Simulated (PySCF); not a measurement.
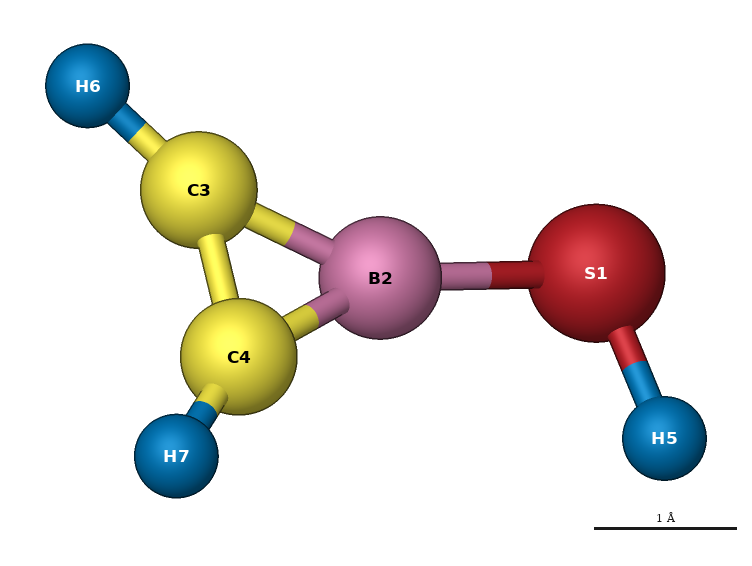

Orthographic view with a scale bar. Computed geometry: PBE0-D4/def2-TZVP optimisation. No frequency run is at hand to confirm it as a minimum.

Reconstruct the coordinates (Å) as seen: x to the right, y up, z towards the viewer, origin at the mean of the atomic positions.

```xyz
7
C2H3BS
S    1.85   0.17  -1.17
B    0.32   0.13  -0.27
C   -0.96   0.76   0.08
C   -0.68  -0.42   0.65
H    2.34  -1.00  -0.72
H   -1.75   1.50   0.08
H   -1.12  -1.13   1.34
```

The PBE0-D4/def2-TZVP run behind this (7 atoms in its input) took 61 s on 2 threads of Arm Neoverse V1. The host was shared with other jobs, which can slow a run.
